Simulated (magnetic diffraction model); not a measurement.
# NiH₁₂TeO₉ above and below its magnetic transition

A calculated neutron powder pattern of NiH₁₂TeO₉ in the trigonal space group R3, with a = 8.702 Å and c = 9.314 Å, at a wavelength of 1.909 Å. The crystal is hypothetical, and its magnetic structure is assumed: collinear order with propagation vector (½, ½, 0), moments of 1.65 μ_B on Ni along [1 0 1]; form factor of Ni²⁺. The upper panel has the moments disordered and leaves out their diffuse scattering. Nuclear lines that are cut at the top are stronger than shown.

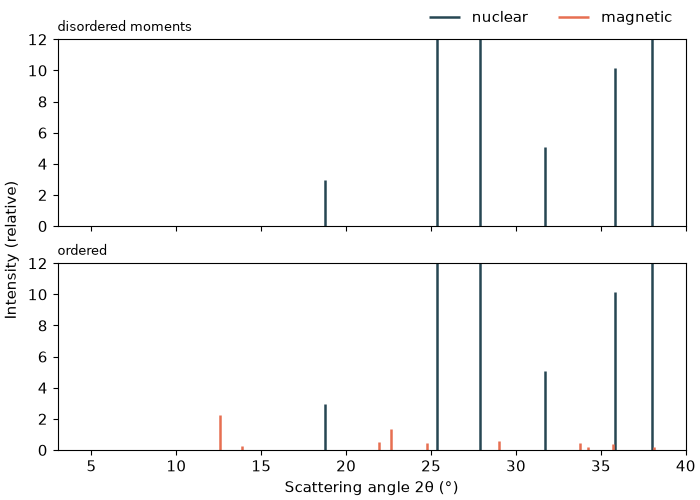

**Which lines in this range appear only when the moments order?** ½ ½ 0 at 12.6°, 3/2 −3/2 0 at 21.9°, −½ 3/2 1 at 22.7° and 3/2 ½ 1 at 29.0°, and 6 others that are weaker or lie close to nuclear lines.

**What do their positions say of the magnetic unit cell?** Their indices aren't whole numbers, so the magnetic cell is larger than the crystal's. Each is a point of the crystal's reciprocal lattice plus or minus (½, ½, 0).
